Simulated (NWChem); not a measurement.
## Run report: C$_{3}$H$_{3}$F$_{3}$, single-point calculation

- system: C$_{3}$H$_{3}$F$_{3}$
- method: MP2/cc-pVDZ, RHF (NWChem 7.3.0)

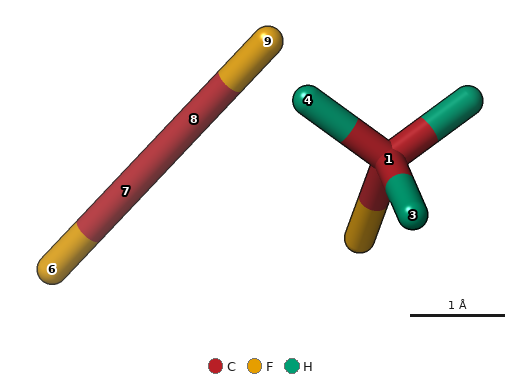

The structure as given in the input (stick view, seen at a tilt; atoms are numbered from 1 in the order of the input). Bond lengths as drawn: C–C 1.18 Å, C–F 1.28 to 1.38 Å and C–H 1.09 Å.

**Input**
```
START c3h3f3
TITLE "C3H3F3 mp2"
memory total 2200 mb
GEOMETRY noautosym nocenter noautoz
C     -0.050720     0.032900     0.007820
F      1.094080    -0.710500    -0.168580
H     -0.918720    -0.626900    -0.057980
H     -0.104820     0.796000    -0.771980
H     -0.019820     0.508500     0.990720
F      4.485420    -0.377360    -2.716570
C      3.696820     0.288480    -1.963730
C      2.965950     0.905560    -1.266110
F      2.177350     1.571400    -0.513270
END
BASIS spherical bse
* library cc-pVDZ
END
SCF
thresh 1e-08
maxiter 80
print low
END
MP2
freeze core 6
tight
END
TASK mp2 energy
```

Launched with:
```bash
nwchem c3h3f3.nw > c3h3f3.out
```

**Log**
```
Northwest Computational Chemistry Package (NWChem) 7.3.0
             --------------------------------------------------------

           Job information
           ---------------

    nwchem branch   = 7.3.0
    use scalapack   = T
    input           = c3h3f3.nw
    prefix          = c3h3f3.
    data base       = ./c3h3f3.db
    status          = startup
    nproc           =        1

           Memory information
           ------------------

    heap     =     72089594 doubles =      550.0 Mbytes
    stack    =     72089599 doubles =      550.0 Mbytes
    global   =    144179200 doubles =     1100.0 Mbytes (distinct from heap & stack)
    total    =    288358393 doubles =     2200.0 Mbytes
    verify   = yes
    hardfail = no

           Directory information
           ---------------------

  0 permanent = .
  0 scratch   = .

                                NWChem Input Module
                                -------------------

                                    C3H3F3 mp2
                                    ----------

 Scaling coordinates for geometry "geometry" by  1.889725989
 (inverse scale =  0.529177249)

                             Geometry "geometry" -> ""
                             -------------------------

 Output coordinates in angstroms (scale by  1.889725989 to convert to a.u.)

  No.       Tag          Charge          X              Y              Z
 ---- ---------------- ---------- -------------- -------------- --------------
    1 C                    6.0000    -0.05072000     0.03290000     0.00782000
    2 F                    9.0000     1.09408000    -0.71050000    -0.16858000
    3 H                    1.0000    -0.91872000    -0.62690000    -0.05798000
    4 H                    1.0000    -0.10482000     0.79600000    -0.77198000
    5 H                    1.0000    -0.01982000     0.50850000     0.99072000
    6 F                    9.0000     4.48542000    -0.37736000    -2.71657000
    7 C                    6.0000     3.69682000     0.28848000    -1.96373000
    8 C                    6.0000     2.96595000     0.90556000    -1.26611000
    9 F                    9.0000     2.17735000     1.57140000    -0.51327000

      Atomic Mass
      -----------

      C                 12.000000
      F                 18.998400
      H                  1.007825

 Effective nuclear repulsion energy (a.u.)     216.9651769341

            Nuclear Dipole moment (a.u.)
            ----------------------------
        X                 Y               Z
 ---------------- ---------------- ----------------
   204.9230011399    23.4157836971   -94.0273605754

            XYZ format geometry
            -------------------
     9
 geometry
 C                    -0.05072000     0.03290000     0.00782000
 F                     1.09408000    -0.71050000    -0.16858000
 H                    -0.91872000    -0.62690000    -0.05798000
 H                    -0.10482000     0.79600000    -0.77198000
 H                    -0.01982000     0.50850000     0.99072000
 F                     4.48542000    -0.37736000    -2.71657000
 C                     3.69682000     0.28848000    -1.96373000
 C                     2.96595000     0.90556000    -1.26611000
 F                     2.17735000     1.57140000    -0.51327000

 ==============================================================================
                                internuclear distances
 ------------------------------------------------------------------------------
       center one      |      center two      | atomic units |  angstroms
 ------------------------------------------------------------------------------
    2 F                |   1 C                |     2.60092  |     1.37635
    3 H                |   1 C                |     2.06412  |     1.09229
    4 H                |   1 C                |     2.06434  |     1.09240
    5 H                |   1 C                |     2.06425  |     1.09236
    7 C                |   6 F                |     2.41412  |     1.27750
    8 C                |   7 C                |     2.23726  |     1.18391
    9 F                |   8 C                |     2.41412  |     1.27750
 ------------------------------------------------------------------------------
                         number of included internuclear distances:          7
 ==============================================================================

 ==============================================================================
                                 internuclear angles
 ------------------------------------------------------------------------------
        center 1       |       center 2       |       center 3       |  degrees
 ------------------------------------------------------------------------------
    2 F                |   1 C                |   3 H                |   109.09
    2 F                |   1 C                |   4 H                |   109.09
    2 F                |   1 C                |   5 H                |   109.08
    3 H                |   1 C                |   4 H                |   109.85
    3 H                |   1 C                |   5 H                |   109.86
    4 H                |   1 C                |   5 H                |   109.85
    6 F                |   7 C                |   8 C                |   180.00
    7 C                |   8 C                |   9 F                |   180.00
 ------------------------------------------------------------------------------
                            number of included internuclear angles:          8
 ==============================================================================

 Summary of "ao basis" -> "" (spherical)
 ------------------------------------------------------------------------------
       Tag                 Description            Shells   Functions and Types
 ---------------- ------------------------------  ------  ---------------------
 *                          cc-pVDZ                   on all atoms

                      Basis "ao basis" -> "ao basis" (spherical)
                      -----
  [basis functions not shown]

 Summary of "ao basis" -> "ao basis" (spherical)
 ------------------------------------------------------------------------------
       Tag                 Description            Shells   Functions and Types
 ---------------- ------------------------------  ------  ---------------------
 C                          cc-pVDZ                  6       14   3s2p1d
 F                          cc-pVDZ                  6       14   3s2p1d
 H                          cc-pVDZ                  3        5   2s1p

                                 NWChem SCF Module
                                 -----------------

                                    C3H3F3 mp2

  ao basis        = "ao basis"
  functions       =    99
  atoms           =     9
  closed shells   =    24
  open shells     =     0
  charge          =   0.00
  wavefunction    = RHF
  input vectors   = atomic
  output vectors  = ./c3h3f3.movecs
  use symmetry    = F
  symmetry adapt  = F

 Forming initial guess at       0.0s

 Starting SCF solution at       0.5s

       Final RHF  results
       ------------------

         Total SCF energy =   -413.520133227381
      One-electron energy =  -1003.689221924072
      Two-electron energy =    373.203911762608
 Nuclear repulsion energy =    216.965176934082

        Time for solution =     20.6s

                   NWChem MP2 Semi-direct Energy/Gradient Module
                   ---------------------------------------------

                                    C3H3F3 mp2

  Basis functions       =     99
  Molecular orbitals    =     99
  Frozen core           =      6
  Frozen virtuals       =      0
  Active alpha occupied =     18
  Active beta occupied  =     18
  Active alpha virtual  =     75
  Active beta virtual   =     75
  Use MO symmetry       = F
  Use skeleton AO sym   = F

  AO/Fock/Back tols     =   1.0D-11  1.0D-11  1.0D-11

 GA uses MA = F    GA memory limited = T

 Available:
  local mem=  1.26D+08
 global mem=  1.44D+08
 local disk=  0.00D+00
   1 passes of  18:        3145728                      54419                  20685607.
   1 passes of  18: M    126145554           G      144159598           F     122999826.

 Semi-direct pass number   1 of   1  for RHF alpha+beta  at       21.1s
 Done moints_semi at       24.8s
 Done maket at       25.0s
 Done multipass loop at       25.0s

          -------------------------------------------
          SCF energy                -413.520133227381
          Correlation energy          -0.950737697364
          Singlet pairs               -0.577198181049
          Triplet pairs               -0.373539516315
          Total MP2 energy          -414.470870924745
          -------------------------------------------

          ---------------------------------------------------
                    Spin Component Scaled (SCS) MP2
          Same spin pairs                     -0.249026344210
          Same spin scaling factor             0.333333333333
          Opposite spin pairs                 -0.701711353154
          Opposite spin scaling fact.          1.200000000000
          SCS-MP2 correlation energy          -0.925062405188
          Total SCS-MP2 energy              -414.445195632570
          ---------------------------------------------------

 -----------------------
 Task  times  cpu:       25.0s     wall:       25.0s
 Total times  cpu:       25.0s     wall:       25.0s
```

**Results in brief**

| quantity | value |
| --- | --- |
| outcome | converged |
| total energy | −414.470871 hartree |
| SCF energy | −413.520133 hartree |
| correlation energy | −0.950738 hartree |
| basis functions | 99 |
| hardware | 1 thread of Intel Xeon (Sapphire Rapids), 16 GiB of memory available, shared host |
| wall time | 26 s |
| peak memory | 0.34 GiB |
